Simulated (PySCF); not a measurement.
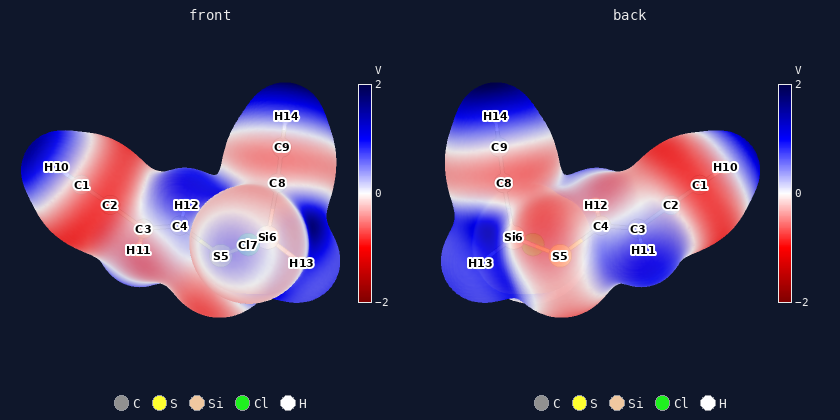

The picture shows: C₆H₅ClSSi. The electrostatic potential painted on the density surface at 0.002 e/bohr³, seen from the front and from behind; red is negative and blue positive.

Geometry: GFN2-xTB.

Method: wB97X-D/def2-SVPD, SCF density, gas phase (PySCF).

The calculation's input:

```
{"job": {"kind": "uv", "xc": "wB97X-D", "basis": "def2-SVPD", "nstates": 8, "ntriplets": 3}, "charge": 0, "multiplicity": 1}
C      3.797495     0.792075     0.820899
C      2.944543     0.193920     0.221605
C      1.964072    -0.520020    -0.489111
C      0.665872    -0.219188    -0.419832
S     -0.544774    -1.120768    -1.316656
Si    -2.354964    -0.031768    -0.825573
Cl    -2.158664     1.927635    -1.271811
C     -2.606388    -0.192106     0.997592
C     -2.694508    -0.305079     2.191903
H      4.542067     1.313962     1.343630
H      2.308604    -1.337523    -1.107826
H      0.301391     0.592661     0.190122
H     -3.376019    -0.693501    -1.612645
H     -2.789405    -0.400773     3.235625
```

Launched as:

```sh
OMP_NUM_THREADS=1 python probes_run.py task.json out
```

### Where is the surface potential most negative and most positive?

The most negative region (about −0.8 V) lies over C1 and C2, the most positive (about +1.9 V) over H14. Cl7 shows a σ-hole: about +0.4 V at the tip opposite its bond, against about −0.2 V on its flanks.

Time and hardware: the TDDFT wB97X-D/def2-SVPD run behind this (14 atoms in its input) took 71 s of wall time on one thread of Arm Neoverse V2, with a peak memory of 1.1 GiB. The host was shared with other jobs.
